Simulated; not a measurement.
# C5H8N2Si (SMILES C=Cc1cn([SiH3])cn1): what the fields show

```xyz
16

C    -1.3175    2.3397    3.9505
C    -0.3193    2.1075    3.0862
C     0.0149    0.7943    2.5481
C     1.0240    0.4770    1.6582
C    -0.1077   -1.3267    2.2213
N     0.9522   -0.8936    1.4410
N    -0.6778   -0.3580    2.8830
Si    1.9927   -1.8837    0.3906
H    -1.9474    1.5183    4.3010
H    -1.5242    3.3457    4.3225
H     0.3088    2.9348    2.7384
H     1.7705    1.1021    1.1730
H     1.8857   -1.4052   -1.0131
H     3.4046   -1.7807    0.8451
H     1.4873   -3.2732    0.5230
H    -0.4010   -2.3771    2.2497
```

Geometry: B3LYP-D3(BJ)/def2-SVP.

Level of theory: isolated molecule in a Gaussian basis; Kohn-Sham density functional theory, functional PBE0.

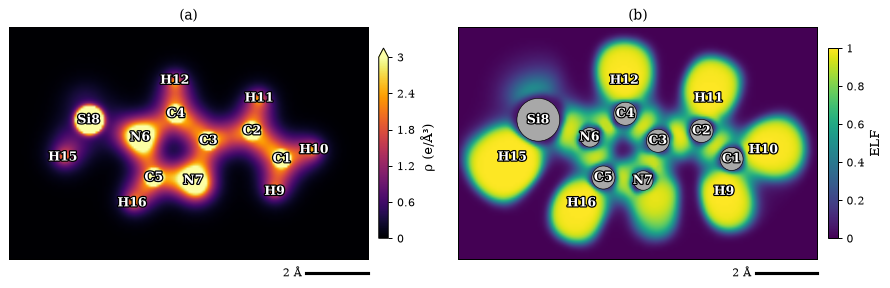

Figure 1. (a) total electron density; (b) electron localisation function on the plane of atoms C1, C2 and H11. Grey discs cover the atomic cores in the ELF map.

Read the bonding off the picture.

- Atoms in the plane: C, N, Si and H.
- C–N (1.30 Å): ρ is about 2.6 e/Å³ halfway; the ELF peaks at about 0.90 between the atoms (localised, covalent bonding).
- C–C (1.34 Å): the density is about 2.3 e/Å³ at the midpoint; the ELF peaks at about 0.95 between the atoms: a short, multiple covalent bond.
- Si–N (1.78 Å): ρ is about 0.99 e/Å³ halfway; the ELF peaks at about 0.95 between the atoms (a polar covalent bond).
- C–H (1.09 Å): the density is about 2 e/Å³ at the midpoint; the ELF climbs to about 1 towards the hydrogen, as it does in any bond to H: an ordinary covalent bond to hydrogen.
- C–C (1.38 Å): the density is about 2.1 e/Å³ at the midpoint; the ELF peaks at about 0.95 between the atoms, as expected for a covalent bond.
- The ELF also peaks beside N7, away from the bonds: lone-pair regions.

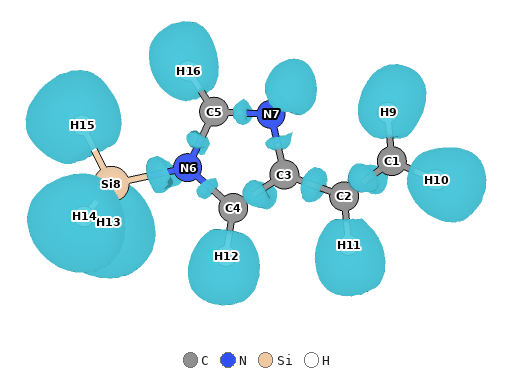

Figure 2. Isosurface of the ELF at 0.85 (cyan), seen at a tilt. Only the valence region is drawn (cores and ρ < 0.01 e/Å³ removed).

Describe the localisation domains.

The surface consists of three regions between bonded C–C atoms (shared pairs), four regions between bonded C–N atoms (shared pairs), one region between bonded N–Si atoms (shared pairs), eight regions around hydrogen nuclei and one lobe on N, pointing away from the bonds (lone pairs).

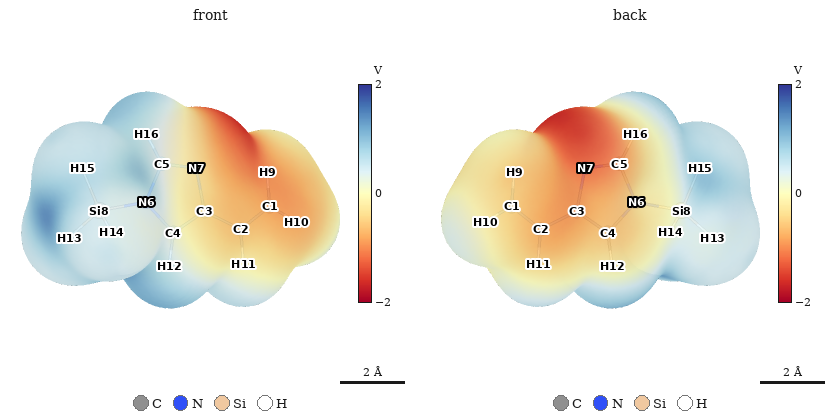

Figure 3. The molecular electrostatic potential painted on the density surface at 0.001 e/bohr³, seen from the front and from behind; the colour scale runs from red (negative) to blue (positive).

Where is the surface potential most negative and most positive?

The most negative region (about −1.6 V) lies over N7, the most positive (about +1.3 V) over Si8. N7 is a likely acceptor of a hydrogen bond.

Timing: the run behind this (16 atoms in its input) needed 7.8 s on 4 threads of Arm Neoverse V1. The command was `dft run input.yaml --threads 4 --pin off --max-ram 7830MiB --events-out events.jsonl --progress --plain --runs-dir runs`. The host was shared, and the program was a development build.
